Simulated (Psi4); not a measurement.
# One shape, several levels: CH2O− (SMILES [CH2][O-])

Aim: a comparison of 3 runs (UBLYP/may-cc-pVTZ, U-r2SCANh/jun-cc-pVTZ) of CH2O−. 

Program for the calculation: Psi4 1.11.

1 further run of the same task is left out (set aside as unsound or not needed).

### 1 Starting point

CH2O− has 4 atoms, charge -1, and is taken as a doublet. SMILES: `[CH2][O-]`. Geometry: relaxed at GFN2-xTB.

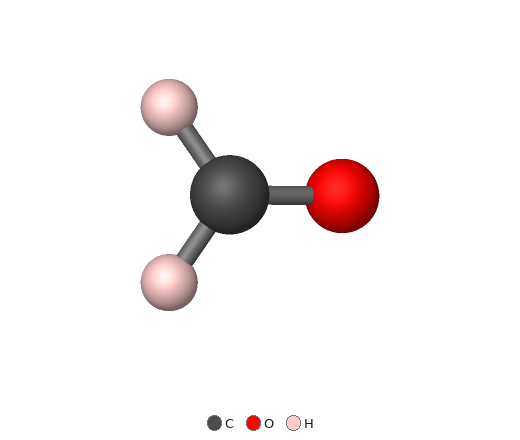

The structure, seen from a chosen angle (carbon dark grey, oxygen red, hydrogen pink).

### 2 The charge distribution at UBLYP/may-cc-pVTZ (density fitting, IEF-PCM carbon tetrachloride) (run 1)

Input file ch2o.xyz:

```xyz
4
CH2O
C      0.036110    -0.032540    -0.180550
O      1.007360     0.694860     0.314680
H     -0.979250     0.436130    -0.296840
H     -0.064230    -1.098450     0.162710
```

Input file run.py:

```python
import psi4

psi4.set_memory(1600000000)
psi4.set_num_threads(1)
psi4.set_output_file('ch2o.out', False)

with open('ch2o.xyz') as f:
    atoms = ''.join(f.readlines()[2:])
molecule = psi4.geometry('-1 2\n' + atoms + 'symmetry c1')

options = {'reference': 'uks', 'pcm': True}
psi4.set_options(options)
psi4.pcm_helper("""
  Units = Angstrom
  Medium {
    SolverType = IEFPCM
    Solvent = CCl4
  }
  Cavity {
    Type = GePol
    RadiiSet = UFF
    Scaling = False
    Area = 0.3
    Mode = Implicit
  }
""")

e_tot, wfn = psi4.energy("blyp/may-cc-pVTZ", return_wfn=True)
psi4.oeprop(wfn, "ESP_AT_NUCLEI", "MULTIPOLE(3)", "QUADRUPOLE", title="BLYP")
print(f'total energy {e_tot:.8f} hartree = {e_tot * 27.211386:.5f} eV')
for k, v in sorted(psi4.core.scalar_variables().items()):
    print(f'{k:45s} {v:18.10f}')
```

Run with:

```console
python run.py
```

ch2o.out:

```text
[...]
  Running in c1 symmetry.
[...]
  Nuclear repulsion =   29.357717114512404
[...]
  Multiplicity = 2
[...]
  Nalpha       = 9
  Nbeta        = 8
[...]
    Number of basis functions: 96
[...]
   @DF-UKS iter   1:  -114.12740191943205   -1.64282e-01   9.81810e-03 DIIS/ADIIS
[...]
   @DF-UKS iter   9:  -114.55926853785169   -1.19951e-07   7.35621e-07 DIIS
[...]
   @S^2 Observed:                7.526934242E-01
[...]
    Orbital Energies [Eh]
    ---------------------
    Alpha Occupied:
       1A    -18.612386     2A     -9.819772     3A     -0.751329
       4A     -0.414590     5A     -0.257868     6A     -0.225894
       7A     -0.177753     8A     -0.069860     9A      0.013407
    Alpha Virtual:
      10A      0.072000    11A      0.090719    12A      0.095265
      13A      0.102307    14A      0.184091    15A      0.209589
      16A      0.212338    17A      0.221916    18A      0.238035
      19A      0.293983    20A      0.353299    21A      0.454503
      22A      0.468361    23A      0.515233    24A      0.552051
      25A      0.564670    26A      0.662134    27A      0.681867
[...]
  @DF-UKS Final Energy:  -114.55926853785169
   => Energetics <=
    Nuclear Repulsion Energy =             29.3577171145124041
    One-Electron Energy =                -218.5988396272315981
    Two-Electron Energy =                  89.6060357926252067
    DFT Exchange-Correlation Energy =     -14.8646695103314581
    Empirical Dispersion Energy =           0.0000000000000000
    VV10 Nonlocal Energy =                  0.0000000000000000
    PCM Polarization Energy =              -0.0595123074262534
    Total Energy =                       -114.5592685378516933
[...]
 Multipole Moments:
 ------------------------------------------------------------------------------------
     Multipole            Electronic (a.u.)      Nuclear  (a.u.)        Total (a.u.)
 ------------------------------------------------------------------------------------
 L = 1.  Multiply by 2.5417464519 to convert [e a0] to [Debye]
 Dipole X            :          1.6924306           -1.9438932           -0.2514625
 Dipole Y            :          1.1658512           -1.2474496           -0.0815985
 Dipole Z            :          0.5236312           -0.2953212            0.2283100
 Magnitude           :                                                    0.3493096
 L = 2.  Multiply by 1.3450342976 to convert [e a0^2] to [Debye ang]
 Quadrupole XX       :        -35.3875420           21.0203200          -14.3672219
 Quadrupole XY       :        -12.4154641           11.2618612           -1.1536028
[...]
```

The script printed:

```text
total energy -114.55926854 hartree = -3117.31648 eV
CURRENT ENERGY                                   -114.5592685379
CURRENT REFERENCE ENERGY                         -114.5592685379
DD SOLVATION ENERGY                                 0.0000000000
DFT FUNCTIONAL TOTAL ENERGY                      -114.4997562304
DFT TOTAL ENERGY                                 -114.4997562304
DFT VV10 ENERGY                                     0.0000000000
DFT XC ENERGY                                     -14.8646695103
ESP AT CENTER 1                                   -14.9789155577
ESP AT CENTER 2                                   -22.6439524206
ESP AT CENTER 3                                    -1.3591920516
ESP AT CENTER 4                                    -1.3591943698
GRID ELECTRONS ALPHA                                9.0000045987
GRID ELECTRONS BETA                                 8.0000000400
GRID ELECTRONS TOTAL                               17.0000046388
NUCLEAR REPULSION ENERGY                           29.3577171145
ONE-ELECTRON ENERGY                              -218.5988396272
PCM POLARIZATION ENERGY                            -0.0595123074
PE ENERGY                                           0.0000000000
SCF ITERATION ENERGY                             -114.5592685379
SCF ITERATIONS                                      9.0000000000
SCF TOTAL ENERGY                                 -114.5592685379
TWO-ELECTRON ENERGY                                89.6060357926
XC GRID RADIAL POINTS                              75.0000000000
XC GRID SPHERICAL POINTS                          302.0000000000
XC GRID TOTAL POINTS                            88496.0000000000
```

It took 6.6 s on 1 thread of Intel Xeon Platinum 8488C (Sapphire Rapids), shared host; peak memory 0.47 GiB.

### 3 The charge distribution at U-r2SCANh/jun-cc-pVTZ (sfX2C, density fitting with cc-pvqz-jkfit) (run 2)

Input file job.dat:

```
memory 1600 mb

molecule {
  -1 2
  C      0.036110    -0.032540    -0.180550
  O      1.007360     0.694860     0.314680
  H     -0.979250     0.436130    -0.296840
  H     -0.064230    -1.098450     0.162710
  no_reorient
  no_com
}

set basis jun-cc-pVTZ
set reference uks
set scf_type df
set orbital_optimizer_package ooo
set e_convergence 1e-07
set df_basis_scf cc-pvqz-jkfit
set relativistic x2c

e, wfn = energy('r2scanh', return_wfn=True)
oeprop(wfn, 'DIPOLE', 'NO_OCCUPATIONS', 'QUADRUPOLE', 'LOWDIN_CHARGES', title='R2SCANH')
```

Run with:

```console
psi4 job.dat job.out -n 1
```

job.out:

```text
[...]
  Running in c1 symmetry.
[...]
  Nuclear repulsion =   29.357717114512404
[...]
  Multiplicity = 2
[...]
  Nalpha       = 9
  Nbeta        = 8
[...]
    Number of basis functions: 106
[...]
   @DF-UKS iter   1:  -114.19389116188923   -1.14194e+02   7.57482e-03 ADIIS+DIIS
[...]
   @DF-UKS iter  12:  -114.51475145941008   -8.41594e-08   5.93786e-07 Converged
[...]
   @S^2 Observed:                7.559367708E-01
[...]
    Orbital Energies [Eh]
    ---------------------
    Alpha Occupied:
       1A    -18.855032     2A     -9.970696     3A     -0.738002
       4A     -0.374327     5A     -0.192584     6A     -0.158275
       7A     -0.112448     8A      0.006385     9A      0.088845
    Alpha Virtual:
      10A      0.156845    11A      0.178511    12A      0.183376
      13A      0.185091    14A      0.295715    15A      0.318956
      16A      0.324419    17A      0.339530    18A      0.355530
      19A      0.370259    20A      0.414141    21A      0.418785
      22A      0.483974    23A      0.502870    24A      0.520729
      25A      0.624049    26A      0.651103    27A      0.706937
[...]
  @DF-UKS Final Energy:  -114.51475145940951
   => Energetics <=
    Nuclear Repulsion Energy =             29.3577171145124041
    One-Electron Energy =                -218.4576635824909090
    Two-Electron Energy =                  87.9776787463019048
    DFT Exchange-Correlation Energy =     -13.3924837377329151
    Empirical Dispersion Energy =           0.0000000000000000
    VV10 Nonlocal Energy =                  0.0000000000000000
    Total Energy =                       -114.5147514594095099
[...]
 Multipole Moments:
 ------------------------------------------------------------------------------------
     Multipole            Electronic (a.u.)      Nuclear  (a.u.)        Total (a.u.)
 ------------------------------------------------------------------------------------
 L = 1.  Multiply by 2.5417464519 to convert [e a0] to [Debye]
 Dipole X            :        -14.6729616           13.6666127           -1.0063488
 Dipole Y            :         -9.4610305            8.8842072           -0.5768233
 Dipole Z            :         -2.3790809            2.4566629            0.0775819
 Magnitude           :                                                    1.1625326
 L = 2.  Multiply by 1.3450342976 to convert [e a0^2] to [Debye ang]
 Quadrupole XX       :        -48.4811858           32.4576689          -16.0235168
 Quadrupole XY       :        -20.5500797           18.6988682           -1.8512115
[...]
```

Wall time 15 s (1 thread of Intel Xeon Platinum 8488C (Sapphire Rapids), shared host); peak memory 0.87 GiB.

Atomic charges (e):

```csv
atom,Löwdin
C1,-0.687
O2,-0.316
H3,+0.001
H4,+0.001
```

### 4 Energy and one-electron properties at U-r2SCANh/jun-cc-pVTZ (sfX2C, density fitting) (run 3)

Input file ch2o.inp:

```
memory 1.6 GB

molecule system {
  -1 2
  C
  O 1 R2
  H 1 R3 2 A3
  H 1 R4 3 A4 2 D4

  R2 = 1.310607
  R3 = 1.124336
  A3 = 118.48784
  R4 = 1.124304
  A4 = 110.25346
  D4 = 141.13896
  no_reorient
  no_com
}

set {
  basis jun-cc-pVTZ
  reference uks
  scf_type df
  relativistic x2c
}

e, wfn = energy("r2scanh", return_wfn=True)
oeprop(wfn, "DIPOLE", "NO_OCCUPATIONS", "QUADRUPOLE", "LOWDIN_CHARGES", title="R2SCANH")
```

Run with:

```console
psi4 -i ch2o.inp -o ch2o.out -n 1
```

ch2o.out:

```text
[...]
  Running in c1 symmetry.
[...]
  Nuclear repulsion =   29.357712514764689
[...]
  Multiplicity = 2
[...]
  Nalpha       = 9
  Nbeta        = 8
[...]
    Number of basis functions: 106
[...]
   @DF-UKS iter   1:  -114.19388563031207   -2.98731e-01   7.57477e-03 DIIS/ADIIS
[...]
   @DF-UKS iter  11:  -114.51436358242256   -2.08013e-08   2.15290e-07 DIIS
[...]
   @S^2 Observed:                7.561103050E-01
[...]
    Orbital Energies [Eh]
    ---------------------
    Alpha Occupied:
       1A    -18.851682     2A     -9.967136     3A     -0.735031
       4A     -0.371795     5A     -0.190015     6A     -0.155492
       7A     -0.109950     8A      0.009018     9A      0.091357
    Alpha Virtual:
      10A      0.162017    11A      0.183346    12A      0.188485
      13A      0.191373    14A      0.299970    15A      0.322994
      16A      0.328807    17A      0.342121    18A      0.357761
      19A      0.373175    20A      0.416482    21A      0.421776
      22A      0.486714    23A      0.505683    24A      0.523213
      25A      0.626635    26A      0.652930    27A      0.709572
[...]
  @DF-UKS Final Energy:  -114.51436358242256
   => Energetics <=
    Nuclear Repulsion Energy =             29.3577125147646889
    One-Electron Energy =                -218.5044918806470946
    Two-Electron Energy =                  88.0292604774327714
    DFT Exchange-Correlation Energy =     -13.3968446939729304
    Empirical Dispersion Energy =           0.0000000000000000
    VV10 Nonlocal Energy =                  0.0000000000000000
    Total Energy =                       -114.5143635824225612
[...]
 Multipole Moments:
 ------------------------------------------------------------------------------------
     Multipole            Electronic (a.u.)      Nuclear  (a.u.)        Total (a.u.)
 ------------------------------------------------------------------------------------
 L = 1.  Multiply by 2.5417464519 to convert [e a0] to [Debye]
 Dipole X            :          0.3652796           -0.5786492           -0.2133696
 Dipole Y            :         -0.1404321            0.2224048            0.0819728
 Dipole Z            :          2.3200093           -2.2444974            0.0755119
 Magnitude           :                                                    0.2407242
 L = 2.  Multiply by 1.3450342976 to convert [e a0^2] to [Debye ang]
 Quadrupole XX       :        -16.5534676            1.4872707          -15.0661970
 Quadrupole XY       :         -0.8727705            1.7638427            0.8910722
[...]
```

It took 13 s on 1 thread of Intel Xeon Platinum 8488C (Sapphire Rapids), shared host; peak memory 0.89 GiB.

Atomic charges (e):

```csv
atom,Löwdin
C1,-0.680
O2,-0.320
H3,-0.000
H4,-0.000
```

### 5 Overview of the runs

```csv
run,level,radii,integral approximation,energy (Eh),HOMO energy (eV),LUMO energy (eV),⟨S²⟩,wall time
1,"UBLYP/may-cc-pVTZ (density fitting, IEF-PCM carbon tetrachloride)",UFF,program's default,-114.559269,0.36,1.49,0.753,6.6 s
2,"U-r2SCANh/jun-cc-pVTZ (sfX2C, density fitting with cc-pvqz-jkfit)",–,cc-pvqz-jkfit,-114.514751,2.42,4.27,0.756,15 s
3,"U-r2SCANh/jun-cc-pVTZ (sfX2C, density fitting)",–,program's default,-114.514364,2.49,4.41,0.756,13 s
```

### 6 Outcome

| quantity | value |
| --- | --- |
| run 3: total energy | -114.51436 Eh |
| run 3: HOMO energy (highest over α and β) | 2.49 eV |
| run 3: LUMO energy (lowest over α and β) | 4.41 eV |
| run 3: ⟨S²⟩ | 0.756 |

Totals of different functionals can't be ranked against each other. In runs 1, 2, 3 the HOMO lies above zero, so the outermost electron may be held by the basis alone. All runs together took 35 s, the longest 15 s.
